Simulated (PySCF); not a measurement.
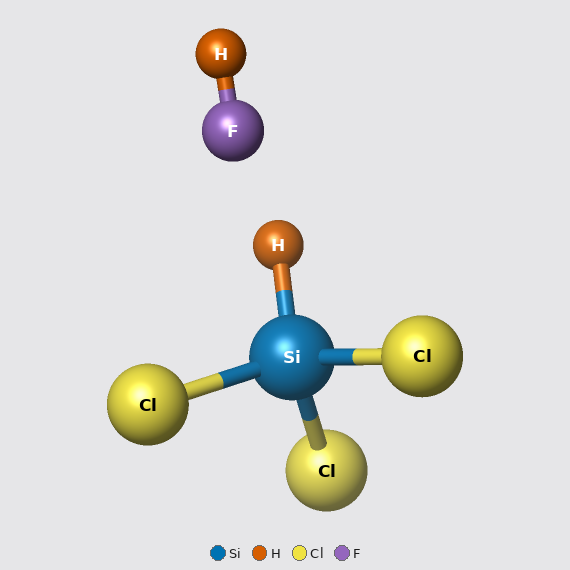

The geometry was computed by an optimisation with PBE0-D4/def2-TZVP. No frequency run is at hand to confirm it as a minimum. Method: RHF-CCSD(T), frozen core/def2-SVP, density fitting (PySCF 2.14.0).

**Estimate the T1 diagnostic.**

0.008.

Time and hardware: the CCSD(T)/def2-SVP run behind this (7 atoms in its input) took 26 s of wall time on 4 threads of Arm Neoverse V2. The host was shared, so the time is rough.
